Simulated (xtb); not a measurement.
# Energy and gradient calculation of CH4GaS

CH4GaS, multiplicity 2, computed with GFN2-xTB, GBSA solvent chcl3 (xtb 6.7.1).

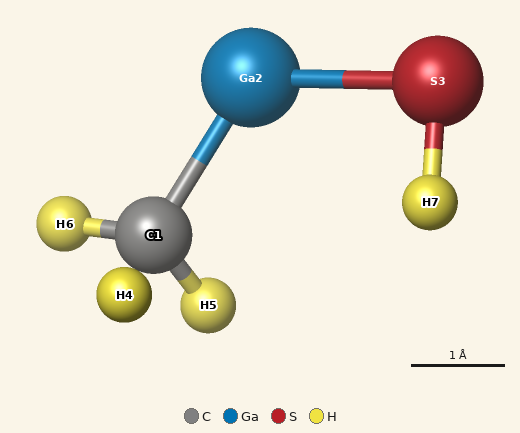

*The input geometry (ball-and-stick view, seen at an oblique angle; atoms are numbered from 1 in the order of the input). Sticks mark near contacts.*

Bond lengths as drawn: C–Ga 2.00 Å, C–H 1.09 Å, Ga–S 2.24 Å and H–S 1.35 Å.

## Key numbers

| quantity | value |
| --- | --- |
| outcome | converged |
| electrons treated | 17 |
| total energy | −8.488957 hartree |
| dispersion energy | −0.003925 hartree |
| solvation energy | −0.011863 hartree |
| basis functions | 28 |
| largest force | 1.867 eV/Å |
| dipole moment | 3.50 D |
| hardware | 1 thread of Intel Xeon @ 2.50GHz (Skylake/Cascade Lake), 64 GiB of memory available, shared host |
| peak memory | 0.071 GiB |

## Input file (struc.tmol)
```
$coord
     -0.682786394719      2.855313813347      0.389432870037  c
      0.900048207267      1.582016350575      3.567574266432  ga
      4.056646725842     -1.213077560359      3.202290206542  s
     -2.192271277178     -0.379457005825     -1.689226182803  h
      0.785530804115      3.760492627043     -0.746481503476  h
     -2.193622431357      4.200987786693      0.765299396225  h
      3.970853159784     -1.231029958543      0.660230623696  h
$end
```

Run as:
```bash
xtb struc.tmol --uhf 1 --grad --gbsa chcl3 > run.log 2> xtb.err
```

## The program's output
```
* xtb version 6.7.1
   ID    Z sym.   atoms
    1    6 c      1
    2   31 ga     2
    3   16 s      3
    4    1 h      4-7

           -------------------------------------------------
          |                Calculation Setup                |
           -------------------------------------------------

          program call               : xtb struc.tmol --uhf 1 --grad --gbsa chcl3
          coordinate file            : struc.tmol
          omp threads                :                     1

molecular fragmentation (1/2 indicates fragments):
1112111
# atoms in fragment 1/2:     6     1
 fragment masses (1/2) :      116.82        1.01
CMA distance (Bohr)    :   6.221
constraining FC (au)   :  0.0500

           -------------------------------------------------
          |                 G F N 2 - x T B                 |
           -------------------------------------------------

      * Hamiltonian:
        H0-scaling (s, p, d)           1.850000    2.230000    2.230000
        zeta-weighting                 0.500000
      * Dispersion:
        s8                             2.700000
        a1                             0.520000
        a2                             5.000000
        s9                             5.000000
      * Repulsion:
        kExp                           1.500000    1.000000
        rExp                           1.000000
      * Coulomb:
        alpha                          2.000000
        third order                    shell-resolved
        anisotropic                    true
        a3                             3.000000
        a5                             4.000000
        cn-shift                       1.200000
        cn-exp                         4.000000
        max-rad                        5.000000

      * Solvation model:               GBSA
        Solvent                        chcl3
        Parameter file                 internal GFN2-xTB/GBSA
        Dielectric constant                4.8100E+00
        Reference state                gsolv [1 M gas/solution]
        Free energy shift                  4.1068E-03 Eh       2.5771E+00 kcal/mol
        Temperature                        2.9815E+02 K
        Density                            1.4900E+00 kg/L
        Solvent mass                       1.1938E+02 g/mol
        Interaction kernel             Still
        Born radius scaling (c1)           1.3539E+00
        Born radii integrator          GBOBC
        Born offset                        1.4626E-02 a0       2.7639E-02 AA
        H-bond correction              false
        Ion screening                  false
        Surface tension                    1.0000E-05 Eh       1.5569E+01 dyn/cm
        Grid points                               230 per atom

          ...................................................
          :                      SETUP                      :
          :.................................................:
          :  # basis functions                  28          :
          :  # atomic orbitals                  26          :
          :  # shells                           12          :
          :  # electrons                        17          :
          :  max. iterations                   250          :
          :  Hamiltonian                  GFN2-xTB          :
          :  restarted?                      false          :
          :  GBSA solvation                   true          :
          :  PC potential                    false          :
          :  electronic temp.          300.0000000     K    :
          :  accuracy                    1.0000000          :
          :  -> integral cutoff          0.2500000E+02      :
          :  -> integral neglect         0.1000000E-07      :
          :  -> SCF convergence          0.1000000E-05 Eh   :
          :  -> wf. convergence          0.1000000E-03 e    :
          :  Broyden damping             0.4000000          :
          :  net charge                          0          :
          :  unpaired electrons                  1          :
          ...................................................

 iter      E             dE          RMSdq      gap      omega  full diag
   1     -8.4225125 -0.842251E+01  0.142E+01    1.18       0.0  T
   2     -8.3855881  0.369245E-01  0.691E+00    0.51       1.0  T
   3     -8.3776488  0.793922E-02  0.898E+00    1.34       1.0  T
   4     -8.5400688 -0.162420E+00  0.137E+00    0.97       1.0  T
   5     -8.5407303 -0.661517E-03  0.702E-01    0.90       1.0  T
   6     -8.5407339 -0.359790E-05  0.442E-01    0.90       1.0  T
   7     -8.5409536 -0.219729E-03  0.121E-01    0.91       1.0  T
   8     -8.5409646 -0.109568E-04  0.357E-02    0.91       1.1  T
   9     -8.5409656 -0.100751E-05  0.163E-02    0.91       2.3  T
  10     -8.5409656 -0.268797E-07  0.931E-03    0.91       4.1  T
  11     -8.5409657 -0.132345E-06  0.284E-03    0.91      13.3  T
  12     -8.5409657 -0.211378E-07  0.132E-03    0.91      28.6  T
  13     -8.5409657 -0.206715E-08  0.366E-04    0.91     103.4  T
  14     -8.5409657 -0.268940E-09  0.124E-04    0.91     304.6  T

   *** convergence criteria satisfied after 14 iterations ***

         #    Occupation            Energy/Eh            Energy/eV
      -------------------------------------------------------------
         1        2.0000           -0.7117380             -19.3674
       ...           ...                  ...                  ...
         3        2.0000           -0.5251974             -14.2913
         4        2.0000           -0.4938478             -13.4383
         5        2.0000           -0.4818052             -13.1106
         6        2.0000           -0.4196139             -11.4183
         7        2.0000           -0.4053508             -11.0302
         8        2.0000           -0.3953268             -10.7574
         9        1.0000           -0.3446742              -9.3791 (HOMO)
        10                         -0.3110673              -8.4646 (LUMO)
        11                         -0.1769639              -4.8154
        12                         -0.1751754              -4.7668
        13                         -0.0934187              -2.5421
        14                         -0.0702446              -1.9115
       ...                                ...                  ...
        26                          1.2189526              33.1694
      -------------------------------------------------------------
                  HL-Gap            0.0336069 Eh            0.9145 eV
             Fermi-level           -0.3489356 Eh           -9.4950 eV

 SCC (total)                   0 d,  0 h,  0 min,  0.006 sec
 SCC setup                      ...        0 min,  0.000 sec (  3.310%)
 Dispersion                     ...        0 min,  0.000 sec (  0.524%)
 classical contributions        ...        0 min,  0.000 sec (  0.200%)
 integral evaluation            ...        0 min,  0.001 sec ( 13.710%)
 iterations                     ...        0 min,  0.003 sec ( 56.251%)
 molecular gradient             ...        0 min,  0.001 sec ( 23.918%)
 printout                       ...        0 min,  0.000 sec (  1.895%)

         :::::::::::::::::::::::::::::::::::::::::::::::::::::
         ::                     SUMMARY                     ::
         :::::::::::::::::::::::::::::::::::::::::::::::::::::
         :: total energy              -8.488957222023 Eh    ::
         :: total w/o Gsasa/hb        -8.481015761682 Eh    ::
         :: gradient norm              0.048097880366 Eh/a0 ::
         :: HOMO-LUMO gap              0.914489050643 eV    ::
         ::.................................................::
         :: SCC energy                -8.540963151441 Eh    ::
         :: -> isotropic ES            0.015658715182 Eh    ::
         :: -> anisotropic ES          0.001932376444 Eh    ::
         :: -> anisotropic XC          0.005486108488 Eh    ::
         :: -> dispersion             -0.003924687355 Eh    ::
         :: -> Gsolv                  -0.011863339981 Eh    ::
         ::    -> Gelec               -0.003921879640 Eh    ::
         ::    -> Gsasa               -0.012048255116 Eh    ::
         ::    -> Ghb                  0.000000000000 Eh    ::
         ::    -> Gshift               0.004106794775 Eh    ::
         :: repulsion energy           0.052005929418 Eh    ::
         :: add. restraining           0.000000000000 Eh    ::
         :: total charge               0.000000000000 e     ::
         :::::::::::::::::::::::::::::::::::::::::::::::::::::

           -------------------------------------------------
          |                Property Printout                |
           -------------------------------------------------

    * Orbital Energies and Occupations

         #    Occupation            Energy/Eh            Energy/eV
      -------------------------------------------------------------
         1        2.0000           -0.7117380             -19.3674
         2        2.0000           -0.5875642             -15.9884
         3        2.0000           -0.5251974             -14.2913
         4        2.0000           -0.4938478             -13.4383
         5        2.0000           -0.4818052             -13.1106
         6        2.0000           -0.4196139             -11.4183
         7        2.0000           -0.4053508             -11.0302
         8        2.0000           -0.3953268             -10.7574
         9        1.0000           -0.3446742              -9.3791 (HOMO)
        10                         -0.3110673              -8.4646 (LUMO)
        11                         -0.1769639              -4.8154
        12                         -0.1751754              -4.7668
        13                         -0.0934187              -2.5421
        14                         -0.0702446              -1.9115
        15                         -0.0223833              -0.6091
        16                         -0.0218536              -0.5947
        17                         -0.0107160              -0.2916
        18                          0.0220080               0.5989
        19                          0.0431525               1.1742
        20                          0.0939362               2.5561
       ...                                ...                  ...
        26                          1.2189526              33.1694
      -------------------------------------------------------------
                  HL-Gap            0.0336069 Eh            0.9145 eV
             Fermi-level           -0.3489356 Eh           -9.4950 eV

     #   Z          covCN         q      C6AA      α(0)
     1   6 c        2.710    -0.129    31.259     9.152
     2  31 ga       1.723     0.212   214.778    32.960
     3  16 s        1.784    -0.349   156.293    21.042
     4   1 h        0.000    -0.131    16.902     7.517
     5   1 h        0.924     0.094     1.837     2.120
     6   1 h        0.925     0.098     1.802     2.099
     7   1 h        0.922     0.204     1.078     1.624

 Mol. C6AA /au·bohr⁶  :       1621.913388
 Mol. C8AA /au·bohr⁸  :      88670.825033
 Mol. α(0) /au        :         76.513595

Wiberg/Mayer (AO) data.
largest (>0.10) Wiberg bond orders for each atom

 ---------------------------------------------------------------------------
     #   Z sym  total        # sym  WBO       # sym  WBO       # sym  WBO
 ---------------------------------------------------------------------------
     1   6 c    3.726 --     2 ga   1.030     6 h    0.932     5 h    0.921
                             4 h    0.633     3 s    0.209
     2  31 ga   2.453 --     1 c    1.030     3 s    1.020     4 h    0.229
     3  16 s    2.177 --     2 ga   1.020     7 h    0.895     1 c    0.209
     4   1 h    0.916 --     1 c    0.633     2 ga   0.229
     5   1 h    0.991 --     1 c    0.921
     6   1 h    0.990 --     1 c    0.932
     7   1 h    0.958 --     3 s    0.895
 ---------------------------------------------------------------------------

Topologies differ in total number of bonds
Writing topology from bond orders to xtbtopo.mol

molecular dipole:
                 x           y           z       tot (Debye)
 q only:       -0.180       0.956      -0.050
   full:       -0.430       1.270       0.314       3.501
molecular quadrupole (traceless):
                xx          xy          yy          xz          yz          zz
 q only:       -3.133       0.805       4.114      -5.980       3.313      -0.981
  q+dip:       -7.400       2.568       3.871      -6.481       5.639       3.530
   full:       -7.204       3.470       4.235      -8.389       5.540       2.969

           -------------------------------------------------
          | TOTAL ENERGY               -8.488957222023 Eh   |
          | GRADIENT NORM               0.048097880366 Eh/α |
          | HOMO-LUMO GAP               0.914489050643 eV   |
           -------------------------------------------------

------------------------------------------------------------------------
------------------------------------------------------------------------
 total:
 *  cpu-time:     0 d,  0 h,  0 min,  0.016 sec
 * ratio c/w:     1.000 speedup
 SCF:
 *  cpu-time:     0 d,  0 h,  0 min,  0.006 sec
 * ratio c/w:     1.000 speedup
```

## Standard error
```
normal termination of xtb
```
